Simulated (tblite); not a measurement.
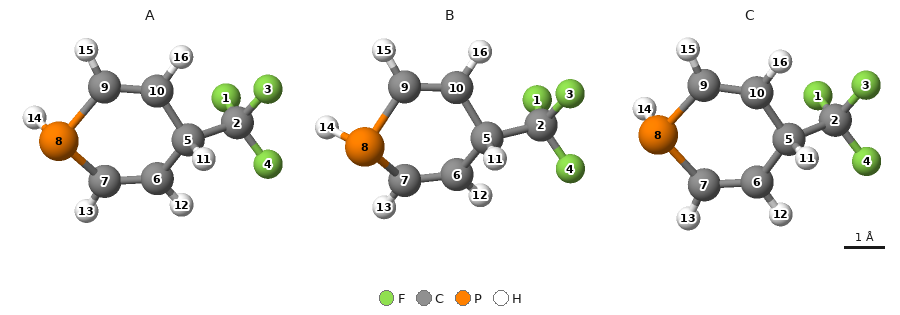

3 geometries from one relaxation of C$_{6}$H$_{6}$F$_{3}$P, in shuffled order. A ball-and-stick model, seen at a tilt.

These are results of GFN2-xTB geometry optimisation, gas phase in tblite 0.8.0, not measurements. 

Put them in the order of the run, from the start to the converged end.

Answer. C, A, B. They are steps 0, 47, 68, at +25.7 kJ/mol, +2.93 kJ/mol relative to the last. The atom that moves furthest after the best rigid fit is H14 (1.08 Å). Largest moves by element: H 1.08 Å, P 0.65 Å, F 0.53 Å, C 0.34 Å. Near-neighbour distances that change, for instance: C2–C5 1.556 → 1.522 Å, C9–C10 1.348 → 1.325 Å, P8–H14 1.424 → 1.402 Å, C7–P8 1.836 → 1.815 Å. Among the angles between lasting bonds that change: C7–P8–C9 102.0° → 95.5°, C5–C10–C9 128.4° → 122.4°, C9–C10–H16 116.8° → 121.6°. Groups turn about C5–C10 by about 35°, C5–C6 by about 35°, C7–P8 by about 25°. The energy falls by 25.7 kJ/mol in 68 geometry steps. The run took 0.46 s on 1 thread of Arm Neoverse V2, with other jobs on the host.
